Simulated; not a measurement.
# Simulated STM of Co monolayer on Ir(111), started ferromagnetic, part 3 of 3

Aim: Tersoff-Hamann images and vacuum spectra of Co monolayer on Ir(111), started ferromagnetic.

Plane-wave DFT, PBE, built-in PAW (the session's first sound run).

So far, work function, upper face (eV): step 2 (relaxation) 4.78.

### Step 3. Images and spectra (continued)

Level of this step: plane-wave DFT, PBE, built-in PAW; Tersoff-Hamann images.

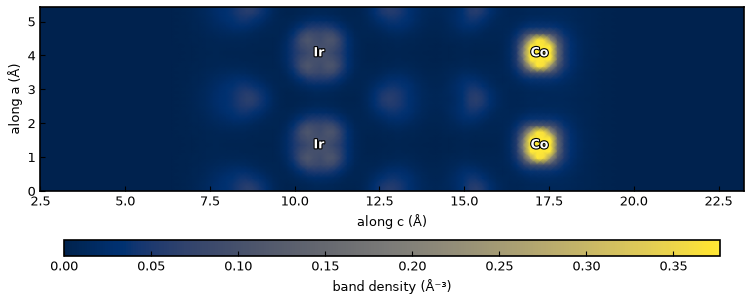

Band density in the ca plane at fractional y = 0.000, with atoms of Ir and Co within 0.2 Å of it. The map starts off the cell's origin, so that atoms lie inside it. The far vacuum is left out of the map.

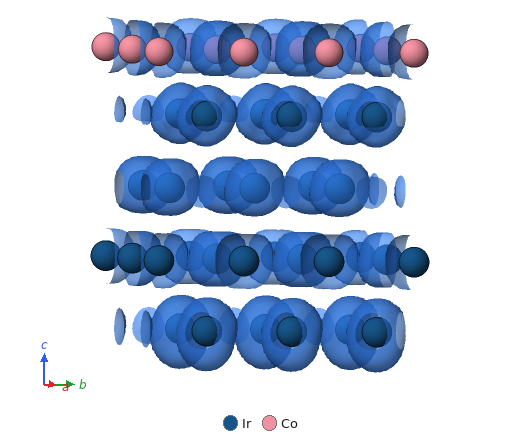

Surface of band density = 0.032 Å⁻³, which holds about 70 % of the integral of its size. 1×3×1 cells are drawn.

By hand: a state at energy E under a flat barrier decays with κ = 0.512 √(barrier in eV) Å⁻¹. For the window at +0.05 V the mean barrier is 4.76 − (+0.03) = 4.73 eV, so κ = 1.11 Å⁻¹ for states at the zone centre; the fit gives 1.13 Å⁻¹. The two agree.

Over the biases and setpoints the corrugation runs from 9.3e-4 to 0.058 Å.

### Step 4. The same run with other settings

A run with a changed input: it repeats the earlier run that gave the images with kpoints.mp_grid.grid from [12, 24, 1] to [3, 6, 1]; its output block differs too.

Input file input.yaml:

```yaml
crystal:
  lattice:
    - [5.4305800795, 0.0, 0.0]
    - [1.3576450199, 2.3515101531, 0.0]
    - [0.0, 0.0, 25.7265878986]
  atoms:
    - { symbol: Ir, position: [0.33333333, 0.66666667, 0.3303974874] }
    - { symbol: Ir, position: [0.83333333, 0.66666667, 0.3303974874] }
    - { symbol: Ir, position: [0.0, 0.0, 0.4165738992] }
    - { symbol: Ir, position: [0.5, 0.0, 0.4165738992] }
    - { symbol: Ir, position: [0.1666666638, 0.3333333362, 0.5030914125] }
    - { symbol: Ir, position: [0.6666666638, 0.3333333362, 0.5030914125] }
    - { symbol: Ir, position: [0.3333333393, 0.6666666607, 0.5912874553] }
    - { symbol: Ir, position: [0.8333333393, 0.6666666607, 0.5912874553] }
    - { symbol: Co, position: [1.02e-08, -1.02e-08, 0.6700324483], spin: 3.0 }
    - { symbol: Co, position: [0.5000000102, -1.02e-08, 0.6700324483], spin: 3.0 }
magnetization:
  spin_polarized: true
kpoints:
  mp_grid: { grid: [3, 6, 1] }
hamiltonian:
  xc: pbe
scf:
  occupations: { method: fermi_dirac, width: 0.05 }
  convergence: { dr2_threshold: 1.0e-09 }
  n_extra_bands: 22
efield:
  axis: 3
  dipole_correction: true
  ramp_position: 0.97
  ramp_width: 0.06
output:
  band_densities: [{ e_range: [-0.4, 0] }, { e_range: [0, 0.4] }]
  write_potential: true
  write_density: true
  volumetric_format: npy
```

Command:

```
dft run input.yaml --threads 4 --pin off --max-ram 6144MiB --backend cpu --events-out ev --progress --plain --runs-dir out
```

Numbers of over 12 decimals in the logs are rounded to 6 here.

Output:

```text
[...]
Crystal: 10 atoms, lattice volume = 328.530 Å³
Basis set: ecut = 420 eV, 6423 PW (Γ)
Bands: 107, of which v1, the nominal top of the filled ones, is band 85 counted from 1 (84 counted from 0)
Symmetry: 4 space group operations
k-points: 8 of 18 (time reversal used)
[...]
Starting moments: Σ|m| = 6 μB on 2 of 10 sites
[...]
SCF iter   1: F=—  HF=-105730.759608 eV  |F-HF|=—  |Δ(HF+E_count)|=         —  Δρ=2.67e-2 (↑2.67e-2 ↓1.98e-2)  dr2=1.27e1  dr2_m=8.57e-1  M=4.855 μB ∫|m|=5.326 μB  β_m=1.00  ethr=3.10e-3  p=0.000 e·Å  D=5.76e-7 V/Å  ΔV_dip=-0.00 eV  dr2_dipole=9.03e-1  V_vac-E_F(+/−)=6.67/6.67 eV  ⟨swp⟩=7.7  Hψ=7557  notcnv=0  defer=19
[...]
SCF iter  19: F=-105730.525393 eV  HF=-105730.525393 eV  |F-HF|=1.08e-9  |Δ(HF+E_count)|=  4.51e-10  Δρ=1.91e-7 (↑5.75e-8 ↓1.91e-7)  dr2=7.51e-10  dr2_m=4.07e-11  M=3.198 μB ∫|m|=4.981 μB  ethr=1.00e-12  p=0.051 e·Å  D=2.80e-2 V/Å  ΔV_dip=-0.72 eV  dr2_dipole=3.44e-10  V_vac-E_F(+/−)=4.70/5.42 eV  ⟨swp⟩=11.5  Hψ=6773  notcnv=0
SCF 1 converged in 19 iterations: F = -105730.525393 eV  dr2 = 7.51e-10
[...]
SCF converged after 19 iterations
Magnetization: 3.1980 μB (86.5990 up, 83.4010 down)
Absolute magnetization: 4.9822 μB (∫|ρ↑−ρ↓|, with the PAW one-centre terms)
[...]
Per-site moments (μB) at R_I (Å): [(-0.073196, 1.120057), (-0.073196, 1.120057), (-0.064760, 1.120057), (-0.064760, 1.120057), (-0.161530, 1.120057), (-0.161530, 1.120057), (0.217090, 1.056647), (0.217090, 1.056647), (1.782650, 1.056647), (1.782650, 1.056647)]
Free energy (F): -105730.525393 eV
[...]
Internal energy: -105730.371098 eV  (E = F + TS)
E sigma→0 (E₀):  -105730.448245 eV
Entropy (-TS):   -0.154295 eV (-15.429 meV/atom)
Fermi energy:    7.165015 eV
Dipole field:    D = 0.028027 V/Å  (p = 0.050885 e·Å, saw-weighted, corrected)
Work function:   Φ+ = 4.6970 eV   Φ− = 5.4180 eV
[...]
--- Band table (eV; the first three rows and the last of 16) ---
  k-point 0 ↑: bands = [... 81 lower, 6.4150, 6.4203, 6.7301, 6.7327, 7.1894, 7.1894, 7.2621, 7.3714, ... 18 higher]
  k-point 1 ↑: bands = [... 81 lower, 5.9015, 6.0315, 6.1922, 6.4946, 6.5219, 6.5842, 6.6998, 7.2146, ... 18 higher]
  k-point 2 ↑: bands = [... 81 lower, 6.5803, 6.5842, 6.6998, 6.9608, 7.1893, 7.2624, 7.2665, 7.5199, ... 18 higher]
  k-point 7 ↓: bands = [... 81 lower, 6.4623, 6.9203, 6.9203, 7.1740, 7.1740, 7.2961, 7.2961, 7.3860, ... 18 higher]
--- Band densities, each state counted as filled ---
  window                                       electrons  max residual (eV)  cut levels
  e_range: [-0.4, 0]                 1.111111 + 3.222222             4.9e-6           0
  e_range: [0, 0.4]                  3.111111 + 3.000000             1.2e-5           0
```

The job ended after 31 s (4 threads of Arm Neoverse V2, shared host; peak memory 1.3 GiB).

| quantity | this run | earlier run | difference |
| --- | --- | --- | --- |
| work function, upper face (eV) | 4.697 | 4.757 | -0.060 |
| work function, lower face (eV) | 5.418 | 5.494 | -0.076 |
| dipole along the normal (e·Å) | 0.05089 | 0.05200 | -0.0011 |
| total moment (μB) | 3.198 | 3.786 | -0.59 |
| decay constant at -0.4 V (Å⁻¹) | 1.122 | 1.116 | 0.0060 |
| corrugation at -0.4 V, setpoint from 3 Å (Å) | 0.02151 | 0.01284 | 0.0087 |
| corrugation at -0.4 V, setpoint from 3 Å, polarised tip (Å) | 0.02282 | 0.01754 | 0.0053 |
| decay constant at +0.4 V (Å⁻¹) | 1.057 | 1.106 | -0.048 |
| corrugation at +0.4 V, setpoint from 3 Å (Å) | 0.04545 | 0.04201 | 0.0034 |

What moves beyond 0.01 in its unit (for the dipole 0.5 % and 5e-5 e·Å, for corrugations under 0.1 Å a tenth of their size): total moment (-0.588 μB), work function, lower face (-0.0755 eV), work function, upper face (-0.0597 eV), decay constant at +0.4 V (-0.0484 Å⁻¹) and dipole along the normal (-0.00112 e·Å), among others.

The change shows in the results, which are not taken further.

### Step 5. The same run with other settings

Another changed input: it repeats the earlier run that gave the images with scf.mixing.preconditioner to kerker_dos and kpoints.mp_grid.grid from [12, 24, 1] to [15, 30, 1]; its output block differs too.

Edit input.yaml of step 4 so:

```diff
@@ -19,3 +19,3 @@
 kpoints:
-  mp_grid: { grid: [3, 6, 1] }
+  mp_grid: { grid: [15, 30, 1] }
 hamiltonian:
@@ -26,2 +26,3 @@
   n_extra_bands: 22
+  mixing: { preconditioner: kerker_dos }
 efield:
```

Output:

```text
scf.n_extra_bands = 22 over 85 filled bands (N_el = 170.0): the run solves 107 bands
Engine: dft, aarch64-unknown-linux-gnu
Pseudopotentials: kind: paw
Pseudopotential: Ir, paw, valence charge 17, recommended cutoff 420 eV (normal), Ir.paw
Pseudopotential: Co, paw, valence charge 17, recommended cutoff 420 eV (normal), Co.paw
Functional definition: PBE
  parameter kappa = 0.804
  parameter beta = 0.066725
  exchange = pbe_x(kappa = kappa, mu = beta*pi^2/3)
  correlation = pbe_c(beta = beta)
Crystal: 10 atoms, lattice volume = 328.530 Å³
Basis set: ecut = 420 eV, 6423 PW (Γ)
Bands: 107, of which v1, the nominal top of the filled ones, is band 85 counted from 1 (84 counted from 0)
Symmetry: 4 space group operations
k-points: 128 of 450 (time reversal used)
Non-local potential: Ir, projectors of the file, l = 0: 3, l = 1: 2, l = 2: 2, l = 3: 1
Non-local potential: Co, projectors of the file, l = 0: 3, l = 1: 2, l = 2: 3, l = 3: 1
PAW form: soft (Blöchl's): semilocal exchange-correlation on the pseudo side does not see the compensation charge
PAW one-centre angular grid: Ir, 590 points (default); XC on 64 Gauss nodes
PAW one-centre angular grid: Co, 590 points (default); XC on 64 Gauss nodes
Initial density: superposition of atomic densities (neutral atoms: chi_scale 0, normalization atom)
Starting moments: Σ|m| = 6 μB on 2 of 10 sites
Initial wavefunctions: pseudopotential atomic-orbital guess
Functional: x = pbe(κ = 0.804, μ = 0.219515), c = pbe(β = 0.066725)
spin=Collinear: DOS-adaptive Kerker preconditioning applied to the charge; magnetization (m = ρ↑ − ρ↓) channel mixes plain (no charge-response kernel on spin).
SCF iter   1: F=—  HF=-105730.982257 eV  |F-HF|=—  |Δ(HF+E_count)|=         —  Δρ=2.70e-2 (↑2.70e-2 ↓2.16e-2)  dr2=8.17e0  dr2_m=9.93e-1  M=4.731 μB ∫|m|=5.079 μB  β_m=1.00  ethr=3.10e-3  p=0.000 e·Å  D=5.76e-7 V/Å  ΔV_dip=-0.00 eV  dr2_dipole=3.25e-1  V_vac-E_F(+/−)=6.62/6.62 eV  ⟨swp⟩=7.9  Hψ=121967  notcnv=0  defer=385
Mixer restart at iter 1: flushing history
efield: sawtooth ramp at fractional position 0.9700 (set: `efield.ramp_position`, or a place that a band, a saddle search or an elastic batch's reference lends), width 0.0600; the density the first Hamiltonian is built on has a dipole p = 0.000 e·Å; the dipole correction subtracts the counter field D = 5.76e-7 V/Å, which shifts the + side's vacuum level by -0.00 eV against the − side's; the planar-averaged density in the ramp window peaks in size at 1.0e-5 e/Å³
SCF iter   2: F=—  HF=-105730.600425 eV  |F-HF|=—  |Δ(HF+E_count)|=   3.82e-1  Δρ=1.45e-2 (↑1.19e-2 ↓1.45e-2)  dr2=4.96e0  dr2_m=1.18e-1  M=4.278 μB ∫|m|=4.919 μB  β_m=1.00  ethr=3.10e-3  p=0.000 e·Å  D=9.01e-7 V/Å  ΔV_dip=-0.00 eV  dr2_dipole=5.38e-1  V_vac-E_F(+/−)=6.75/6.75 eV  ⟨swp⟩=2.0  Hψ=33772  notcnv=0  defer=1173  κ⁻¹=1.0e0(r=1)
[...]
SCF iter  94: F=—  HF=-105730.832829 eV  |F-HF|=—  |Δ(HF+E_count)|=   1.53e-5  Δρ=9.36e-5 (↑6.49e-5 ↓9.36e-5)  dr2=1.24e-4  dr2_m=1.80e-6  M=3.841 μB ∫|m|=4.748 μB  β_m=1.00  ethr=9.63e-8  p=0.050 e·Å  D=2.74e-2 V/Å  ΔV_dip=-0.71 eV  dr2_dipole=3.03e-5  V_vac-E_F(+/−)=4.84/5.55 eV  ⟨swp⟩=1.2  Hψ=28287  notcnv=0  defer=1935  κ⁻¹=1.4e-5(r=8)
SCF iter  95: F=—  HF=-105730.832811 eV  |F-HF|=—  |Δ(HF+E_count)|=   1.82e-5  Δρ=4.15e-5 (↑4.15e-5 ↓3.87e-5)  dr2=9.52e-5  dr2_m=1.91e-7  M=3.842 μB ∫|m|=4.749 μB  β_m=1.00  ethr=7.32e-8  p=0.051 e·Å  D=2.83e-2 V/Å  ΔV_dip=-0.73 eV  dr2_dipole=3.90e-7  V_vac-E_F(+/−)=4.83/5.56 eV  ⟨swp⟩=2.2  Hψ=34649  notcnv=0  defer=1935  κ⁻¹=7.1e-5(r=8)
SCF iter  96: F=—  HF=-105730.832805 eV  |F-HF|=—  |Δ(HF+E_count)|=   5.66e-6  Δρ=3.12e-5 (↑2.47e-5 ↓3.12e-5)  dr2=8.51e-5  dr2_m=8.67e-8  M=3.843 μB ∫|m|=4.750 μB  β_m=1.00  ethr=5.60e-8  p=0.052 e·Å  D=2.84e-2 V/Å  ΔV_dip=-0.73 eV  dr2_dipole=1.10e-5  V_vac-E_F(+/−)=4.82/5.55 eV  ⟨swp⟩=2.1  Hψ=32110  notcnv=0  defer=1935  κ⁻¹=1.9e-4(r=8)
SCF iter  97: F=—  HF=-105730.832810 eV  |F-HF|=—  |Δ(HF+E_count)|=   4.76e-6  Δρ=3.84e-5 (↑2.68e-5 ↓3.84e-5)  dr2=8.00e-5  dr2_m=3.49e-7  M=3.843 μB ∫|m|=4.750 μB  β_m=1.00  ethr=5.01e-8  p=0.051 e·Å  D=2.83e-2 V/Å  ΔV_dip=-0.73 eV  dr2_dipole=1.15e-5  V_vac-E_F(+/−)=4.82/5.55 eV  ⟨swp⟩=1.7  Hψ=30296  notcnv=0  defer=1935  κ⁻¹=1.7e-4(r=8)
SCF iter  98: F=—  HF=-105730.832798 eV  |F-HF|=—  |Δ(HF+E_count)|=   1.22e-5  Δρ=2.87e-5 (↑2.55e-5 ↓2.87e-5)  dr2=6.46e-5  dr2_m=9.81e-8  M=3.843 μB ∫|m|=4.750 μB  β_m=1.00  ethr=4.70e-8  p=0.052 e·Å  D=2.84e-2 V/Å  ΔV_dip=-0.73 eV  dr2_dipole=2.75e-9  V_vac-E_F(+/−)=4.82/5.55 eV  ⟨swp⟩=11.7  Hψ=111980  notcnv=0  κ⁻¹=8.3e-4(r=8)
SCF iter  99: F=—  HF=-105730.832844 eV  |F-HF|=—  |Δ(HF+E_count)|=   4.56e-5  Δρ=5.32e-5 (↑2.89e-5 ↓5.32e-5)  dr2=9.08e-5  dr2_m=8.62e-7  M=3.843 μB ∫|m|=4.750 μB  β_m=1.00  ethr=3.80e-8  p=0.051 e·Å  D=2.80e-2 V/Å  ΔV_dip=-0.72 eV  dr2_dipole=3.52e-5  V_vac-E_F(+/−)=4.81/5.53 eV  ⟨swp⟩=8.5  Hψ=100169  notcnv=0  κ⁻¹=2.4e-4(r=8)
SCF iter 100: F=—  HF=-105730.832862 eV  |F-HF|=—  |Δ(HF+E_count)|=   1.87e-5  Δρ=2.17e-5 (↑1.98e-5 ↓2.17e-5)  dr2=3.77e-5  dr2_m=5.66e-8  M=3.842 μB ∫|m|=4.749 μB  β_m=1.00  ethr=3.80e-8  p=0.050 e·Å  D=2.76e-2 V/Å  ΔV_dip=-0.71 eV  dr2_dipole=7.93e-6  V_vac-E_F(+/−)=4.81/5.52 eV  ⟨swp⟩=8.6  Hψ=87158  notcnv=0  κ⁻¹=5.3e-4(r=8)
WARN: efield: at this solve's end the planar-averaged density reaches 5.14e-5 e/Å³ inside the ramp window [0.9311, 0.0689] (bound 1e-5 e/Å³); by the running means of the window's planes the mean density over a ramp is at most 4.83e-5 e/Å³, which is held to the bound (the quickstart, § The vacuum guard, A window that rings); the window's nearer edge stands 6.72 Å from this solve's nearest atom along the axis. Its work [...]
Error: did not converge after 100 iterations: dr2 = 3.77e-5 (threshold 1.00e-9), under the density mixer `broyden`, which `scf.mixing.algorithm: auto` chose by the deck's other keys (type `scf.mixing.algorithm: broyden` to keep it); raise `scf.max_iter`, which need not help a stalled SCF, or adjust the mixing (`scf.mixing`) or, under a smearing, its width (`scf.occupations.width`, in either direction: another width is another result); this SCF holds its density and magnetisation to the symmetry operations that it keeps, and cannot end on a state that breaks one of them: if the state sought breaks one, re-run with `crystal.symmetry.detect: [rest of the remark cut]
```

Run time: 26 min. Hardware: 4 threads; peak memory 5.1 GiB.

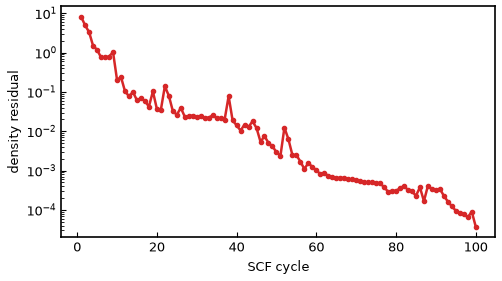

Residual by cycle in this run.

No converged result was reached; the numbers in the log don't describe the system.

After 100 cycles the residual stands at 3.8e-5, still falling.

The program's message: “Error: did not converge after 100 iterations: dr2 = 3.77e-5 (threshold 1.00e-9), under the density mixer `broyden`, which `scf.mixing.algorithm: auto` chose by the deck's other keys (type `scf.mixing. …”

### Step 6. Outcome

```yaml
work_function: 4.76 eV
filled_states_sample_bias_minus_0p05_v_setpoint_the_mean_density_at_3_a: corrugation 0.025 Å, highest over Co
filled_states_sample_bias_minus_0p05_v_setpoint_the_mean_density_at_5_a: corrugation 9.3e-4 Å, too flat to name a site
filled_states_sample_bias_minus_0p4_v_setpoint_the_mean_density_at_3_a: corrugation 0.013 Å, highest over Co
filled_states_sample_bias_minus_0p4_v_setpoint_the_mean_density_at_5_a: corrugation 0.0012 Å, too flat to name a site
filled_states_sample_bias_minus_1p2_v_setpoint_the_mean_density_at_3_a: corrugation 0.015 Å, highest over Ir
filled_states_sample_bias_minus_1p2_v_setpoint_the_mean_density_at_5_a: corrugation 0.0031 Å, too flat to name a site
empty_states_sample_bias_plus_0p05_v_setpoint_the_mean_density_at_3_a: corrugation 0.030 Å, highest over Co
empty_states_sample_bias_plus_0p05_v_setpoint_the_mean_density_at_5_a: corrugation 9.3e-4 Å, too flat to name a site
empty_states_sample_bias_plus_0p4_v_setpoint_the_mean_density_at_3_a: corrugation 0.042 Å, highest over Co
empty_states_sample_bias_plus_0p4_v_setpoint_the_mean_density_at_5_a: corrugation 0.0016 Å, too flat to name a site
empty_states_sample_bias_plus_1p2_v_setpoint_the_mean_density_at_3_a: corrugation 0.058 Å, highest over Co
empty_states_sample_bias_plus_1p2_v_setpoint_the_mean_density_at_5_a: corrugation 0.0029 Å, too flat to name a site
```

In words: The bright spots lie over Co or, by bias and height, over Ir in the filled states and over Co in the empty states, with corrugations from 9.3e-4 to 0.058 Å. Between 3 and 5 Å the density falls as exp(−2κz) with κ from 1.08 to 1.17 Å⁻¹, so the current drops by a factor of 8.7 to 10 per ångström. Windows of 0.1 eV or less hold few states of the mesh, so their images are sensitive to sampling. The Tersoff-Hamann model takes an s-wave tip and leaves out forces between tip and sample. The in-plane cell was held at the value typed in, not relaxed. The magnetic order is the one reached from the typed start; other orders were not compared. Spin-orbit coupling is left out, which matters for the bands of elements this heavy.

[Logs are printed without paths, hosts, clocks, repeated set-up lines and the standing remarks that a program may print on its own settings, such as how far it seeks lower states.]

[Hosts, paths, dates, database ids (printed as entryN), source tags and the programs' standing remarks are cut or masked in the printed files.]
